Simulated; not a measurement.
**Run report: KLuS2, single-point calculation**

- system: KLuS2 (4 atoms in the cell)
- method: DFT PBE, scalar-relativistic, plane waves, PAW, no spin polarisation

The structure was built on a prototype by a generator; it need not be a known phase.

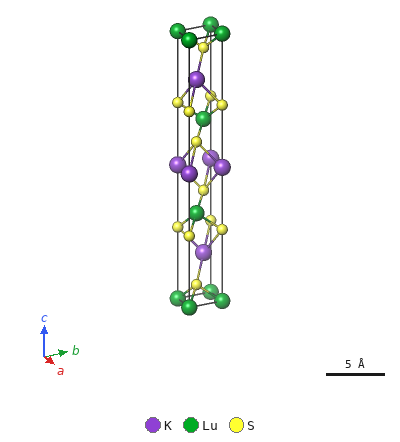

**Figure 1.** The input geometry (ball-and-stick view of the cell 3 times as large as that of the calculation, set on its symmetry axes, seen slightly off an axis). Near neighbours in the crystal (not all of them lie inside the picture): K has 6 S at 3.32 Å; Lu has 6 S at 2.80 Å; S has 3 K at 3.32 Å and 3 Lu at 2.80 Å.

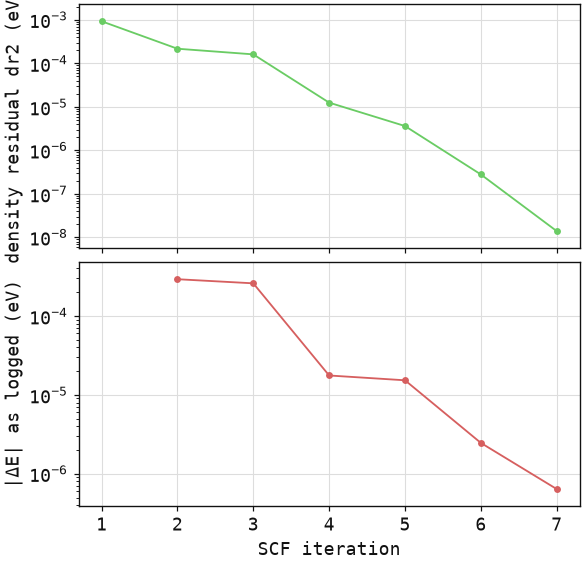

**Figure 2.** Convergence of the self-consistent field: density residual dr2 and size of the energy change against the SCF iteration. The residual falls at every step.

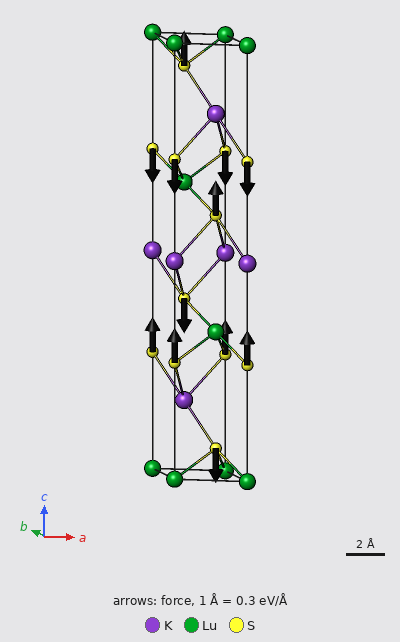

**Figure 3.** Forces on the atoms as black arrows (ball-and-stick view of the cell 3 times as large as that of the calculation, set on its symmetry axes, seen slightly off an axis). The largest act on S3, S4 (0.57 eV/Å). Atoms are counted from 1 in the order of the input and aren't labelled in the picture. The geometry is not a stationary point of this energy.

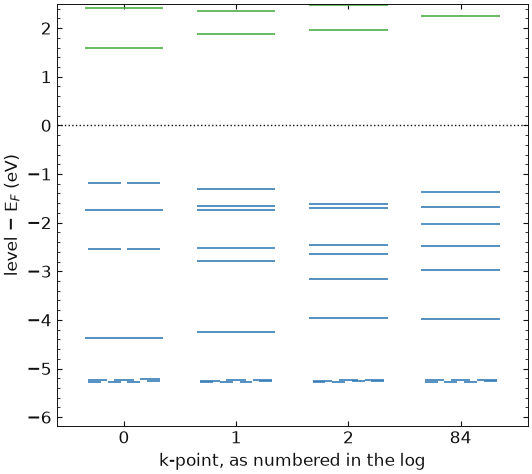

**Figure 4.** Kohn–Sham levels near the Fermi level (dotted) at the few k-points that the log prints; levels within 0.02 eV of each other stand side by side. Among these points the highest filled and lowest empty levels are 2.77 eV apart; the gap on the full mesh, 2.35 eV, has an edge at a point that isn't printed.

The input and output of the run follow.

## The input
```yaml
crystal:
  lattice:
    - [2.0052375495, 1.157724439, 7.9089242603]
    - [-2.0052375495, 1.157724439, 7.9089242603]
    - [0.0, -2.315448878, 7.9089242603]
  atoms:
    - { symbol: K, position: [0.5, 0.5, 0.5] }
    - { symbol: Lu, position: [0.0, 0.0, 0.0] }
    - { symbol: S, position: [0.2671108574, 0.2671108574, 0.2671108574] }
    - { symbol: S, position: [0.7328891426, 0.7328891426, 0.7328891426] }
basis:
  ecutwfc: 420
kpoints:
  mp_grid: { grid: [9, 9, 9] }
hamiltonian:
  xc: pbe
scf:
  occupations: { method: gaussian, width: 0.05 }
output:
  forces: true
  stress: true
  eigenvalues: true
```

Launched with:
```bash
dft run input.yaml --threads 4 --pin off --max-ram 10240MiB --backend cpu --events-out ev --progress --plain --runs-dir out
```

## Log
```
basis.fft_grid_basis auto: the FFT boxes are laid along the combinations [[1, 0, -1], [0, 1, -1], [0, 0, 1]] of the cell's own vectors, 4.010, 4.010 and 8.241 Å long. The dense box has 27×27×60 points. Along the cell's own vectors, as sized, it would have 60×60×60, 4.94 times as many. Of the 12 symmetry operations that the crystal satisfies within crystal.symmetry.tolerance (time reversal apart; of a slab, those that keep its plane) the dense box along the cell's own vectors carries 12, and the one as laid loses 8 of those. basis.fft_grid_basis: typed keeps the cell's own vectors: state it where this run's energies or levels are differenced outside the engine with another run's, or held beside a run that keeps those vectors.
Engine: dft, x86_64-unknown-linux-gnu
Pseudopotentials: kind: paw
Pseudopotential: K, paw, valence charge 9, recommended cutoff 420 eV (normal), K.paw
Pseudopotential: Lu, paw, valence charge 25, recommended cutoff 420 eV (normal), Lu.paw
Pseudopotential: S, paw, valence charge 6, recommended cutoff 420 eV (normal), S.paw
Functional definition: PBE
  parameter kappa = 0.804
  parameter beta = 0.06672455060314922
  exchange = pbe_x(kappa = kappa, mu = beta*pi^2/3)
  correlation = pbe_c(beta = beta)
Crystal: 4 atoms, lattice volume = 110.164 Å³
Basis set: ecut = 420 eV, 2199 PW (Γ), FFT grids on a1−a3, a2−a3, a3, exchange–correlation on 54×54×120 points (8 copies of the dense FFT grid, shifted against one another)
Bands: 28, of which v1, the nominal top of the filled ones, is band 23 counted from 1 (22 counted from 0)
Symmetry: 12 space group operations
Space group: R-3m (ITA 166), of the structure as read, at distance tolerance 4.8e-5 Å
k-points: 85 of 729
Non-local potential: K, projectors of the file, l = 0: 3, l = 1: 2, l = 2: 2
Non-local potential: Lu, projectors of the file, l = 0: 3, l = 1: 2, l = 2: 2, l = 3: 3
Non-local potential: S, projectors of the file, l = 0: 2, l = 1: 2, l = 2: 2
PAW form: soft (Blöchl's): semilocal exchange-correlation on the pseudo side does not see the compensation charge
PAW one-centre angular grid: K, 110 points (default); XC on 64 Gauss nodes
PAW one-centre angular grid: Lu, 590 points (default); XC on 64 Gauss nodes
PAW one-centre angular grid: S, 110 points (default); XC on 64 Gauss nodes
Initial density: superposition of atomic densities (neutral atoms: chi_scale 0, normalization atom), corrected by the library's trained network
Initial wavefunctions: pseudopotential atomic-orbital guess
Functional: x = pbe(κ = 0.804, μ = 0.2195149727645171), c = pbe(β = 0.06672455060314922)
SCF iter   1: F=—  HF=-18081.576954 eV  |F-HF|=—  |Δ(HF+E_count)|=         —  Δρ=6.68e-4  dr2=9.29e-4  ethr=1.77e-3  ⟨swp⟩=7.6  Hψ=11653  notcnv=0
preconditioner: auto → Resta (q_TF=auto, 2.359 Å⁻¹)  ε∞=5.4  [insulator: Δε(μ)=2.343 eV  Ē_g=10.068 eV  σ=0.050 eV  W_gap=1.00  n_scr=28 (ndim 8)  ℏωp=21.2 eV  f_vac=0.079  D(μ)=0.00/eV (n_scr^D=0)  ε∞_Penn≈5.4]
SCF iter   2: F=—  HF=-18081.576661 eV  |F-HF|=—  |Δ(HF+E_count)|=   2.92e-4  Δρ=4.53e-4  dr2=2.17e-4  ethr=2.02e-6  ⟨swp⟩=3.8  Hψ=6859  notcnv=0  defer=25
SCF iter   3: F=—  HF=-18081.576402 eV  |F-HF|=—  |Δ(HF+E_count)|=   2.59e-4  Δρ=2.93e-4  dr2=1.61e-4  ethr=4.72e-7  ⟨swp⟩=2.3  Hψ=4082  notcnv=0
automatic band count: iteration 3 solves 27 bands in place of 28: the levels show a gap, and the empty bands left out lie too high to hold charge; the band table lists the bands solved (type scf.n_extra_bands for more)
SCF iter   4: F=—  HF=-18081.576420 eV  |F-HF|=—  |Δ(HF+E_count)|=   1.76e-5  Δρ=9.36e-5  dr2=1.25e-5  ethr=3.50e-7  ⟨swp⟩=2.0  Hψ=4250  notcnv=0
SCF iter   5: F=—  HF=-18081.576435 eV  |F-HF|=—  |Δ(HF+E_count)|=   1.53e-5  Δρ=4.20e-5  dr2=3.62e-6  ethr=2.71e-8  ⟨swp⟩=2.0  Hψ=4192  notcnv=0
SCF iter   6: F=—  HF=-18081.576433 eV  |F-HF|=—  |Δ(HF+E_count)|=   2.46e-6  Δρ=1.47e-5  dr2=2.79e-7  ethr=7.86e-9  ⟨swp⟩=2.0  Hψ=4250  notcnv=0
SCF iter   7: F=-18081.576432 eV  HF=-18081.576432 eV  |F-HF|=3.51e-8  |Δ(HF+E_count)|=   6.40e-7  Δρ=2.58e-6  dr2=1.39e-8  ethr=2.17e-10  ⟨swp⟩=8.4  Hψ=14513  notcnv=0
SCF 1 converged in 7 iterations: F = -18081.576432 eV  dr2 = 1.39e-8
  greatest PAW one-centre occupation: 0.997 electrons in one spin orbital (limit 2), on the Lu atom at site 1 (counted from 0), in its partial waves of l = 0
SCF converged after 7 iterations
Free energy (F): -18081.576432 eV
Harris-Foulkes:  -18081.576432 eV  (|F-HF|=3.51e-8)
Internal energy: -18081.576432 eV  (E = F + TS)
E sigma→0 (E₀):  -18081.576432 eV
Fermi energy:    7.154666 eV
--- Per-component energies (eV) ---
  E_band       = -249.776121
  E_kinetic    = 881.642050
  E_local      = -9979.233584  (includes V_loc(G=0)·N_el)
  E_nonlocal   = 644.806100
  E_hartree    = 4242.201784
  E_xc         = -547.713338
  E_vxc        = -598.119525  (∫ρ·V_xc dr)
  E_paw        = -9355.393313  (= ΣΔE_a)
  E_vpaw       = 316.728224  (= ΣTr[D̂ρ^β])
  E_aug_tail   = 0.000040  (compensation charges beyond the density's cutoff)
  E_ewald      = -3967.886172
  E_smearing   = -0.000000  (= −TS)
  E_closure    = 0.000000  (closes the sum)
  Σ components = -18081.576432   (vs F -18081.576432, Δ=0.00e0)
--- Forces (eV/Å), atoms counted from 1 ---
  atom   1  K     -0.00000000     0.00000000    -0.00000000
  atom   2  Lu    -0.00000000     0.00000000    -0.00000000
  atom   3  S      0.00000000     0.00000000     0.56982031
  atom   4  S     -0.00000000    -0.00000000    -0.56982031
  max |Σ_I F_I| component: 1.16e-18 eV/Å
--- Stress (GPa, compression-positive) ---
       -2.870524       0.000000       0.000000
        0.000000      -2.870524      -0.000000
        0.000000       0.000000      -6.793956
  P = ⅓ Tr σ = -4.1783 GPa (-41.783 kbar)
--- Band table (eV; the first three rows and the last of 85) ---
  k-point 0: bands = ["-49.3912", "-23.6538", "-20.0593", "-19.9971", "-19.9971", "-7.1643", "-7.0857", "-7.0857", "-5.5108", "-4.6934", "1.8763", "1.8763", "1.8786", "1.8938", "1.9132", "1.9132", "1.9299", "2.7730", "4.6179", "4.6179", "5.4049", "5.9780", "5.9780", "8.7444", "9.5777", "9.7062", "9.7062"]
  k-point 1: bands = ["-49.3909", "-23.6512", "-20.0570", "-20.0085", "-19.9997", "-7.1517", "-7.1205", "-7.0923", "-5.4265", "-4.7042", "1.8763", "1.8792", "1.8826", "1.8948", "1.9083", "1.9128", "1.9256", "2.9035", "4.3731", "4.6423", "5.4215", "5.5033", "5.8369", "9.0352", "9.4993", "9.9360", "10.0364"]
  k-point 2: bands = ["-49.3903", "-23.6448", "-20.0514", "-20.0369", "-20.0062", "-7.2052", "-7.1179", "-7.1089", "-5.2143", "-4.7249", "1.8789", "1.8861", "1.8905", "1.8971", "1.9021", "1.9119", "1.9159", "3.1999", "3.9916", "4.5093", "4.6902", "5.4451", "5.5450", "9.1159", "9.6377", "10.4526", "10.6559"]
  k-point 84: bands = ["-49.3909", "-23.6512", "-20.0570", "-20.0085", "-19.9997", "-7.1703", "-7.1196", "-7.0923", "-5.2915", "-4.8342", "1.8753", "1.8771", "1.8791", "1.8941", "1.9089", "1.9128", "1.9256", "3.1790", "4.1808", "4.6640", "5.1347", "5.4680", "5.7943", "9.3984", "9.9128", "9.9554", "10.1850"]
```

## Summary

- outcome: converged
- space group (tolerance 0.01 Å): R-3m (166)
- electrons treated: 46
- free energy: −18081.5764 eV
- Fermi energy: 7.155 eV
- gap on the k-point mesh: 2.35 eV
- pressure: −4.18 GPa
- largest force (length of the vector): 0.570 eV/Å
- hardware: 4 threads of Intel Xeon (Sapphire Rapids), 64 GiB of memory available, shared host
- wall time: 2.7 s (CPU time 9.6 s)
- peak memory: 0.59 GiB
